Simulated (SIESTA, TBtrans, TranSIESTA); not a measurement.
# Green-function transport: Ag(111) with the stacking steps - + + -

Which level of theory is enough for the transmission of Ag(111) with the stacking steps - + + -? The current runs along the third cell vector; the first and last atoms are layers of the leads.

Method: PBE, numerical atomic orbitals (DZP), PseudoDojo norm-conserving files converted to PSML; other levels are named step by step, in the first sound run; inputs show where later runs differ, in SIESTA 5.4.2, TranSIESTA 5.4.2 and TBtrans 5.4.2.

## 1. Starting point

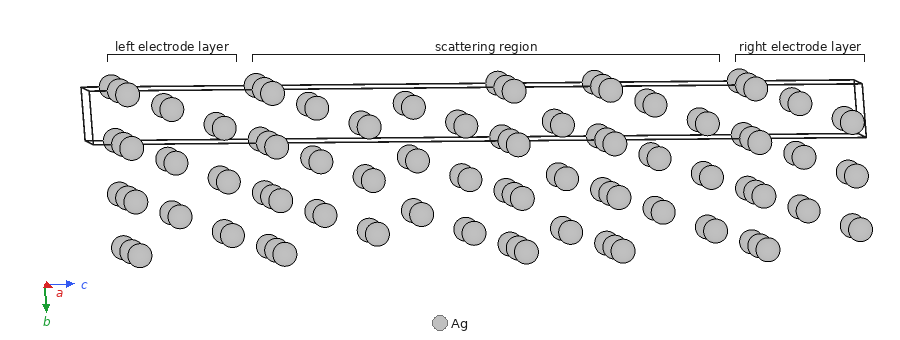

The cell as given, from the side, with the c axis across the page (silver light grey). 2×3×1 cells are drawn. Some periodic images of atoms are drawn too.

The cell holds 16 atoms: 16 Ag. Cell: a = 2.934 Å, b = 2.934 Å, c = 38.336 Å, α = 90.0°, β = 90.0°, γ = 60.0°. Regions: left electrode layer, 3 atoms (3 Ag); scattering region, 10 atoms (10 Ag); right electrode layer, 3 atoms (3 Ag). The structure's axis is c.

Structure file:

```xyz
16
Lattice="2.9345 0.0000 0.0000 1.4672 2.5413 0.0000 0.0000 0.0000 38.3361" Properties=species:S:1:pos:R:3 pbc="T T T"
Ag    0.0000    0.0000    1.1980
Ag    1.4672    0.8471    3.5940
Ag    2.9345    1.6942    5.9900
Ag    0.0000    0.0000    8.3860
Ag    1.4672    0.8471   10.7820
Ag    2.9345    1.6942   13.1780
Ag    1.4672    0.8471   15.5740
Ag    2.9345    1.6942   17.9700
Ag    0.0000    0.0000   20.3660
Ag    2.9345    1.6942   22.7620
Ag    0.0000    0.0000   25.1580
Ag    1.4672    0.8471   27.5540
Ag    2.9345    1.6942   29.9500
Ag    0.0000    0.0000   32.3460
Ag    1.4672    0.8471   34.7421
Ag    2.9345    1.6942   37.1381
```

## 2. One principal layer of the lead

First the electrode alone: a periodic run of one principal layer, saved for the self-energies. Its Fermi level is the reference for all that follows.

ELEC.fdf reads:

```
SystemLabel ELEC
NumberOfAtoms 3
NumberOfSpecies 1
%block ChemicalSpeciesLabel
  1 47 Ag
%endblock ChemicalSpeciesLabel
LatticeConstant 1.0 Ang
%block LatticeVectors
  2.934493 0.000000 0.000000
  1.467247 2.541346 0.000000
  0.000000 0.000000 7.188011
%endblock LatticeVectors
AtomicCoordinatesFormat Ang
%block AtomicCoordinatesAndAtomicSpecies
  0.000000 0.000000 1.198002 1
  1.467247 0.847115 3.594005 1
  2.934493 1.694230 5.990009 1
%endblock AtomicCoordinatesAndAtomicSpecies
XC.Functional GGA
XC.Authors PBE
PAO.BasisSize DZP
PAO.EnergyShift 0.01 Ry
PAO.SplitNorm 0.15
Mesh.Cutoff 300 Ry
ElectronicTemperature 300 K
Spin non-polarized
MaxSCFIterations 200
SCF.MustConverge true
SCF.DM.Tolerance 0.0001
SCF.H.Tolerance 0.001 eV
SCF.Mixer.Method Pulay
SCF.Mixer.Weight 0.05
SCF.Mixer.History 10
WriteMullikenPop 1
%block kgrid.MonkhorstPack
  10 0 0 0.0
  0 10 0 0.0
  0 0 14 0.0
%endblock kgrid.MonkhorstPack
Diag.ParallelOverK true
TS.HS.Save true
TS.DE.Save true
```

Launch:

```
$ OMP_NUM_THREADS=1 mpirun -n 4 siesta ELEC.fdf > dzp.lead.out
```

Output:

```text
[set-up: chosen lines alone; mixer, timer, moment and ruler lines and repeats of a warning are left out throughout]
                           *  WELCOME TO SIESTA  *
reinit: Reading from file ELEC.fdf
reinit: System Label: ELEC
Semicore shell(s) with  8 electrons included in the valence for Ag
%block PAO.Basis                 # Define Basis set
# WARNING: This information might be incomplete!
Ag                    5                    # Species label, number of l-shells
 n=4   0   1                         # n, l, Nzeta
   2.481
   1.000
 n=5   0   2                         # n, l, Nzeta
   6.899      5.057
   1.000      1.000
 n=4   1   1                         # n, l, Nzeta
   2.799
   1.000
 n=5   1   1                         # n, l, Nzeta
   6.899
   1.000
 n=4   2   2                         # n, l, Nzeta
   4.369      2.859
   1.000      1.000
%endblock PAO.Basis
siesta: System type = bulk
initatomlists: Number of atoms, orbitals, and projectors:      3    57    54
redata: Spin configuration                          = none
redata: Mesh Cutoff                                 =   300.0000 Ry
redata: Max. number of SCF Iter                     =      200
Total number of electrons:    57.000000
siesta: k-grid: Number of k-points = 760
Attempting to read DM from file... Failed...
InitMesh: MESH = 30 x 30 x 80 = 72000
InitMesh: Mesh cutoff (required, used) =   300.000   342.345 Ry
[...]
iscf     Eharris(eV)        E_KS(eV)     FreeEng(eV)     dDmax    Ef(eV) dHmax(eV)
   scf:    1   -12609.992095   -12638.371466   -12638.375308  1.349223 -0.303037 13.182233
   scf:    2   -12645.039118   -12641.787698   -12641.791225  0.179071 -0.604562 11.370322
   scf:    3   -12655.484517   -12651.381116   -12651.382944  0.856052 -1.965038  0.532763
   scf:    4   -12651.155062   -12651.314077   -12651.316139  0.082569 -2.120808  0.960460
   scf:    5   -12651.437263   -12651.393599   -12651.395409  0.107363 -2.164997  0.157018
   scf:    6   -12651.392949   -12651.394383   -12651.396178  0.011278 -2.122913  0.090804
   scf:    7   -12651.394932   -12651.394672   -12651.396470  0.001655 -2.125541  0.065088
   scf:    8   -12651.394975   -12651.394832   -12651.396634  0.001727 -2.126657  0.045880
   scf:    9   -12651.395044   -12651.394978   -12651.396785  0.002716 -2.131169  0.002835
mix: Pulay -- inversion failed, > SVD [rank/size] 3 / 8
   scf:   10   -12651.394978   -12651.394978   -12651.396786  0.000058 -2.131390  0.001565
   scf:   11   -12651.394978   -12651.394978   -12651.396786  0.000017 -2.131394  0.001403
   scf:   12   -12651.394978   -12651.394978   -12651.396786  0.000023 -2.131377  0.001294
   scf:   13   -12651.394978   -12651.394978   -12651.396786  0.000130 -2.131423  0.000028
   scf:   14   -12651.394978   -12651.394978   -12651.396786  0.000000 -2.131423  0.000027
SCF Convergence by DM+H criterion
max |DM_out - DM_in|         :     0.0000003098
max |H_out - H_in|      (eV) :     0.0000267198
SCF cycle converged after 14 iterations
[...]
siesta: E_KS(eV) =           -12651.3950
[...]
Max    0.001372    constrained
[...]
siesta: Final energy (eV):
siesta:  Band Struct. =   -1807.171453
siesta:       Kinetic =    4323.185322
siesta:       Hartree =    2980.725958
siesta:         Edftu =       0.000000
siesta:       Eso     =       0.000000
siesta:    Ext. field =       0.000000
siesta:         Exch. =   -1786.315010
siesta:         Corr. =    -103.403201
siesta:     Bulk bias =       0.000000
siesta:   Exch.-corr. =   -1889.718211
siesta:  Ion-electron =  -10510.199583
siesta:       Ion-ion =   -7555.388464
siesta:       Ekinion =       0.000000
siesta: D3 dispersion =       0.000000
siesta:         Total =  -12651.394978
siesta:         Fermi =      -2.131423
[...]
WARNING: BASIS_ENTHALPY and BASIS_HARRIS_ENTHALPY files are deprecated. They will be removed in future releases.
[...]
Mulliken Atomic Populations:
Atom #   charge [q] valence [e]  Species
     1     0.000044   18.999956  Ag
     2    -0.000089   19.000089  Ag
     3     0.000044   18.999956  Ag
--------------------
 Total     0.000000
[...]
Job completed
Job completed
```

It took 9.8 s on 4 MPI ranks of Arm Neoverse V2, shared host; peak memory 0.66 GiB.

This step gave:

```
free energy                                    : -12651.3968 eV
Fermi energy                                   : -2.131 eV
orbitals                                       : 57
largest coupling past the next principal layer : 0 eV
```

SIESTA lists orbital radii in bohr. The longest on the lead's atoms, 6.90 bohr, is 3.65 Å, so two such orbitals overlap up to 7.30 Å; the nearest atoms of layers two apart are 9.73 Å apart. The projectors of the pseudopotentials let the Hamiltonian reach a little farther than the overlap.

A principal layer may touch only the next one. The stored Hamiltonian has no element past the next layer.

## 3. The junction at zero bias, case PBE, DZP

This step: PBE, numerical atomic orbitals (DZP), PseudoDojo norm-conserving files converted to PSML; open system by non-equilibrium Green functions (TranSIESTA 5.4.2).

Now the junction itself. A periodic cycle gives a start, then the density is found from Green functions with open boundaries, summed on a complex contour that starts below the deepest valence shell.

DEV.fdf reads:

```
SystemLabel DEV
NumberOfAtoms 16
NumberOfSpecies 1
%block ChemicalSpeciesLabel
  1 47 Ag
%endblock ChemicalSpeciesLabel
LatticeConstant 1.0 Ang
%block LatticeVectors
  2.934493 0.000000 0.000000
  1.467247 2.541346 0.000000
  0.000000 0.000000 38.336058
%endblock LatticeVectors
AtomicCoordinatesFormat Ang
%block AtomicCoordinatesAndAtomicSpecies
  0.000000 0.000000 1.198002 1
  1.467247 0.847115 3.594005 1
  2.934493 1.694230 5.990009 1
  0.000000 0.000000 8.386013 1
  1.467247 0.847115 10.782016 1
  2.934493 1.694230 13.178020 1
  1.467247 0.847115 15.574024 1
  2.934493 1.694230 17.970027 1
  0.000000 0.000000 20.366031 1
  2.934493 1.694230 22.762034 1
  0.000000 0.000000 25.158038 1
  1.467247 0.847115 27.554042 1
  2.934493 1.694230 29.950045 1
  0.000000 0.000000 32.346049 1
  1.467247 0.847115 34.742052 1
  2.934493 1.694230 37.138056 1
%endblock AtomicCoordinatesAndAtomicSpecies
XC.Functional GGA
XC.Authors PBE
PAO.BasisSize DZP
PAO.EnergyShift 0.01 Ry
PAO.SplitNorm 0.15
Mesh.Cutoff 300 Ry
ElectronicTemperature 300 K
Spin non-polarized
MaxSCFIterations 200
SCF.MustConverge true
SCF.DM.Tolerance 0.002
SCF.H.Tolerance 0.03 eV
TS.SCF.DM.Tolerance 0.0001
TS.SCF.H.Tolerance 2.205e-04 Ry
SCF.Mixer.Method Pulay
SCF.Mixer.Weight 0.05
SCF.Mixer.History 10
WriteMullikenPop 1
%block kgrid.MonkhorstPack
  10 0 0 0.0
  0 10 0 0.0
  0 0 2 0.0
%endblock kgrid.MonkhorstPack
%block TS.Elecs
  Left
  Right
%endblock TS.Elecs
%block TS.Elec.Left
  HS ELEC.TSHS
  DM-init bulk
  chemical-potential Left
  semi-inf-direction -A3
  electrode-position 1
  bulk true
  Eta 0.0001 eV
  Out-of-core true
  tbt.Out-of-core false
%endblock TS.Elec.Left
%block TS.Elec.Right
  HS ELEC.TSHS
  DM-init bulk
  chemical-potential Right
  semi-inf-direction +A3
  electrode-position end -1
  bulk true
  Eta 0.0001 eV
  Out-of-core true
  tbt.Out-of-core false
%endblock TS.Elec.Right
%block TS.ChemPots
  Left
  Right
%endblock TS.ChemPots
%block TS.ChemPot.Left
  mu V/2
  contour.eq
    begin
      C-Left
      T-Left
    end
%endblock TS.ChemPot.Left
%block TS.Contour.C-Left
  part circle
  from -110.0 eV + V/2 to -10 kT + V/2
  points 40
  method g-legendre
%endblock TS.Contour.C-Left
%block TS.Contour.T-Left
  part tail
  from prev to inf
  points 10
  method g-fermi
%endblock TS.Contour.T-Left
%block TS.ChemPot.Right
  mu -V/2
  contour.eq
    begin
      C-Right
      T-Right
    end
%endblock TS.ChemPot.Right
%block TS.Contour.C-Right
  part circle
  from -110.0 eV - V/2 to -10 kT - V/2
  points 40
  method g-legendre
%endblock TS.Contour.C-Right
%block TS.Contour.T-Right
  part tail
  from prev to inf
  points 10
  method g-fermi
%endblock TS.Contour.T-Right
TS.Elecs.Neglect.Principal true
TS.Contours.Eq.Pole 2.5 eV
%block TS.Contours.nEq
  neq
%endblock TS.Contours.nEq
%block TS.Contour.nEq.neq
  part line
  from -|V|/2 - 5 kT to |V|/2 + 5 kT
  delta 0.02 eV
  method mid-rule
%endblock TS.Contour.nEq.neq
Diag.ParallelOverK true
SaveElectrostaticPotential true
DM.UseSaveDM true
SolutionMethod transiesta
TS.Voltage 0 eV
TS.SCF.dQ.Converge false
TS.Contours.nEq.Eta 0.005 eV
```

Launch:

```
$ OMP_NUM_THREADS=1 mpirun -n 4 siesta DEV.fdf > dzp.scf0.out
```

Output:

```text
[set-up: chosen lines alone; mixer, timer, moment and ruler lines and repeats of a warning are left out throughout]
                           *  WELCOME TO SIESTA  *
reinit: Reading from file DEV.fdf
reinit: System Label: DEV
Semicore shell(s) with  8 electrons included in the valence for Ag
# WARNING: This information might be incomplete!
siesta: System type = bulk
initatomlists: Number of atoms, orbitals, and projectors:     16   304   288
redata: Spin configuration                          = none
redata: Mesh Cutoff                                 =   300.0000 Ry
redata: Max. number of SCF Iter                     =      200
Total number of electrons:   304.000000
siesta: k-grid: Number of k-points = 116
Electrode: Left has very few k-points in the semi-infinite direction, at least 20 is recommended.
ts: Voltage                                         =    0.0000 Volts
ts: Electronic temperature                          =  300.000000 K
ts: Solution method                                 =    BTD
ts:           >> Electrodes <<
ts: >> Left
ts:   Semi-infinite direction for electrode         = negative wrt. E3
ts:   Chemical shift                                =    0.000000 eV
ts:   Electronic temperature                        =  300.000000 K
ts:   Bulk H, S in electrode region                 =    T
ts: >> Right
ts:   Semi-infinite direction for electrode         = positive wrt. E3
ts:   Chemical shift                                =    0.000000 eV
ts:   Electronic temperature                        =  300.000000 K
ts:   Bulk H, S in electrode region                 =    T
ts:            >> Residual contour <<
ts:    Number of poles                              =   16
ts:          >> Equilibrium contour <<
 Left principal cell is perfect!
 Right principal cell is perfect!
Attempting to read DM, EDM from TSDE file... Failed...
Attempting to read DM from file... Failed...
transiesta: Initialization run using siesta
InitMesh: MESH = 30 x 30 x 400 = 360000
InitMesh: Mesh cutoff (required, used) =   300.000   300.890 Ry
[...]
iscf     Eharris(eV)        E_KS(eV)     FreeEng(eV)     dDmax    Ef(eV) dHmax(eV)
   scf:    1   -67251.457080   -67404.005451   -67404.028530  1.410021 -0.319737 16.002885
   scf:    2   -67345.707595   -67393.526976   -67393.547580  0.192086 -0.432316117.782357
   scf:    3   -67400.404275   -67397.017513   -67397.038654  0.002137 -0.454865111.575699
   scf:    4   -67481.911924   -67464.736825   -67464.749937  0.600833 -2.207471 20.803365
   scf:    5   -67477.236576   -67472.990759   -67473.002056  0.278774 -3.034939 19.517790
   scf:    6   -67472.604873   -67472.801514   -67472.812853  0.002960 -3.032086 21.162794
   scf:    7   -67474.493488   -67473.880388   -67473.891295  0.026759 -3.077347  8.328268
   scf:    8   -67474.117859   -67474.057701   -67474.068523  0.006974 -3.108130  1.689427
   scf:    9   -67474.068534   -67474.064292   -67474.075096  0.003606 -3.117286  0.692809
   scf:   10   -67473.953936   -67474.033824   -67474.044487  0.015397 -3.168417  3.870672
   scf:   11   -67473.914393   -67473.983519   -67473.994053  0.015109 -3.283441  4.424971
   scf:   12   -67474.000740   -67474.009647   -67474.020227  0.027112 -3.231581  4.829364
   scf:   13   -67473.787848   -67474.010672   -67474.021343  0.006235 -3.243466  4.098790
   scf:   14   -67474.062512   -67474.038762   -67474.049397  0.002739 -3.249158  3.054453
   scf:   15   -67474.073010   -67474.070135   -67474.080717  0.003761 -3.261227  0.109121
   scf:   16   -67474.070135   -67474.070168   -67474.080753  0.000499 -3.259403  0.047153
   scf:   17   -67474.070208   -67474.070189   -67474.080765  0.001211 -3.263618  0.027030
SCF Convergence by DM+H criterion
max |DM_out - DM_in|         :     0.0012110456
max |H_out - H_in|      (eV) :     0.0270303478
SCF cycle converged after 17 iterations
[...]
*  WELCOME TO TRANSIESTA  *
[...]
transiesta: Initializing bulk DM in electrodes.
[...]
transiesta: Charge distribution, target =    304.00000
Total charge                  [Q]  :    303.99766
Device                        [D]  :    189.72640
Left                          [E1] :    56.72443
Left                 / device [C1] :     0.27348
Right                         [E2] :    56.72443
Right                / device [C2] :     0.27335
Other                         [O]  :      0.27557
Excess charge                [dQ]  : -2.34226E-03
ts-q:         D        E1        C1        E2        C2         dQ
ts-q:   189.712    56.724     0.227    56.724     0.228 -0.109E+00
[...]
iscf     Eharris(eV)        E_KS(eV)     FreeEng(eV)     dDmax    Ef(eV) dHmax(eV)
ts-scf:    1   -75796.327244   -75798.234262   -75798.234262  0.025067 -3.263618  3.651853
ts-q:   189.416    56.724     0.313    56.724     0.321 -0.226E+00
ts-scf:    2   -75794.569071   -75798.666965   -75798.666965  0.046887 -3.263618 26.274308
ts-q:   189.739    56.724     0.340    56.724     0.340  0.144E+00
ts-scf:    3   -75805.745021   -75801.846655   -75801.846655  0.018991 -3.263618  9.103688
ts-q:   189.728    56.724     0.271    56.724     0.285  0.864E-02
ts-scf:    4   -75797.691316   -75800.078884   -75800.078884  0.034052 -3.263618  1.264258
ts-q:   189.727    56.724     0.277    56.724     0.276  0.562E-02
ts-scf:    5   -75799.997634   -75800.047781   -75800.047781  0.004583 -3.263618  0.563270
ts-q:   189.727    56.724     0.272    56.724     0.273 -0.339E-02
ts-scf:    6   -75799.766867   -75799.913417   -75799.913417  0.002702 -3.263618  0.048034
ts-q:   189.726    56.724     0.273    56.724     0.273 -0.393E-02
ts-scf:    7   -75799.919851   -75799.916973   -75799.916973  0.000449 -3.263618  0.049563
ts-q:   189.726    56.724     0.273    56.724     0.273 -0.321E-02
ts-scf:    8   -75799.978993   -75799.947590   -75799.947590  0.000346 -3.263618  0.022647
ts-q:   189.726    56.724     0.274    56.724     0.274 -0.208E-02
ts-scf:    9   -75800.015232   -75799.980783   -75799.980783  0.000308 -3.263618  0.030510
ts-q:   189.725    56.724     0.273    56.724     0.273 -0.435E-02
ts-scf:   10   -75799.915231   -75799.949289   -75799.949289  0.000559 -3.263618  0.073436
ts-q:   189.725    56.724     0.274    56.724     0.274 -0.306E-02
ts-scf:   11   -75800.004558   -75799.976213   -75799.976213  0.000318 -3.263618  0.009043
ts-q:   189.725    56.724     0.273    56.724     0.273 -0.339E-02
ts-scf:   12   -75799.966607   -75799.971594   -75799.971594  0.000086 -3.263618  0.022471
ts-q:   189.725    56.724     0.274    56.724     0.274 -0.288E-02
ts-scf:   13   -75799.987048   -75799.979043   -75799.979043  0.000123 -3.263618  0.001532
ts-q:   189.725    56.724     0.274    56.724     0.274 -0.287E-02
ts-scf:   14   -75799.977160   -75799.978095   -75799.978095  0.000022 -3.263618  0.001663
SCF Convergence by DM+H criterion
max |DM_out - DM_in|         :     0.0000224780
max |H_out - H_in|      (eV) :     0.0016632432
     Q(TS) - Q(dev)          :    -0.0028731130
SCF cycle converged after 14 iterations
[...]
siesta: E_KS(eV) =           -67474.0053
[...]
Max    0.078645    constrained
[...]
Max    0.053231    constrained
[...]
transiesta: Charge distribution, target =    304.00000
Total charge                  [Q]  :    303.99713
Device                        [D]  :    189.72549
Left                          [E1] :    56.72443
Left                 / device [C1] :     0.27359
Right                         [E2] :    56.72443
Right                / device [C2] :     0.27362
Other                         [O]  :      0.27557
Excess charge                [dQ]  : -2.87311E-03
[...]
siesta: Final energy (eV):
siesta:  Band Struct. =   -9977.459981
siesta:       Kinetic =   23057.818187
siesta:       Hartree =   15558.364316
siesta:         Edftu =       0.000000
siesta:       Eso     =       0.000000
siesta:    Ext. field =       0.000000
siesta:         Exch. =   -9527.179848
siesta:         Corr. =    -551.477298
siesta:     Bulk bias =       0.000000
siesta:   Exch.-corr. =  -10078.657146
siesta:  Ion-electron =  -55716.583926
siesta:       Ion-ion =  -40294.946759
siesta:       Ekinion =       0.000000
siesta: D3 dispersion =       0.000000
siesta:         Total =  -67474.005329
ts:         E-dN  =       0.000000
ts:     Band Stru =   -6232.869949
ts:       Kinetic =   14414.220479
ts:      Ion-elec =  -55398.958984
ts:         Total =  -75799.978095
siesta:         Fermi =      -3.263618
siesta: Atomic forces (eV/Ang):
siesta:      1   -0.000000   -0.000000   -0.000655
siesta:      2    0.000000    0.000000   -0.001348
siesta:      3   -0.000003   -0.000000    0.072321
siesta:      4    0.000000   -0.000000    0.053231
siesta:      5   -0.000001    0.000000    0.013691
siesta:      6   -0.000016   -0.000008    0.015363
siesta:      7    0.000016    0.000009   -0.013482
siesta:      8    0.000000    0.000001   -0.000122
siesta:      9   -0.000017   -0.000010    0.013444
siesta:     10    0.000017    0.000011   -0.014856
siesta:     11    0.000001   -0.000000   -0.013725
siesta:     12   -0.000001    0.000000   -0.002916
siesta:     13    0.000000    0.000001   -0.044221
siesta:     14    0.000003    0.000001   -0.078645
siesta:     15   -0.000001   -0.000000    0.001236
siesta:     16    0.000000    0.000001    0.000679
siesta: ----------------------------------------
siesta:    Tot   -0.000000    0.000006   -0.000004
[...]
WARNING: BASIS_ENTHALPY and BASIS_HARRIS_ENTHALPY files are deprecated. They will be removed in future releases.
[...]
Mulliken Atomic Populations:
Atom #   charge [q] valence [e]  Species
     1     0.000044   18.999956  Ag
     2    -0.000098   19.000098  Ag
     3     0.001045   18.998955  Ag
     4    -0.002657   19.002657  Ag
     5     0.006703   18.993297  Ag
     6    -0.003968   19.003968  Ag
     7    -0.006483   19.006483  Ag
     8     0.013515   18.986485  Ag
     9    -0.006480   19.006480  Ag
    10    -0.003979   19.003979  Ag
    11     0.006699   18.993301  Ag
    12    -0.002120   19.002120  Ag
    13    -0.000320   19.000320  Ag
    14     0.001014   18.998986  Ag
    15    -0.000086   19.000086  Ag
    16     0.000044   18.999956  Ag
--------------------
 Total     0.002873
[...]
Job completed
Job completed
```

Elapsed: 2 min, on 4 MPI ranks; peak memory 0.9 GiB.

Numbers from this step:

```yaml
orbitals: 304
excess_charge_of_the_open_region: -0.00287 e
```

The open region is not held to a fixed charge; it ends 0.0029 electron under neutrality, which is small.

(Part 1 of 4 ends here.)

[Logs are printed without paths, hosts, clocks, repeated set-up lines and the standing remarks that a program may print on its own settings, such as how far it seeks lower states.]

[Hosts, paths, dates, database ids (printed as entryN), source tags and the programs' standing remarks are cut or masked in the printed files.]

[The hand estimate by Mott's formula is printed only where it lies within 25 % of the full integral.]
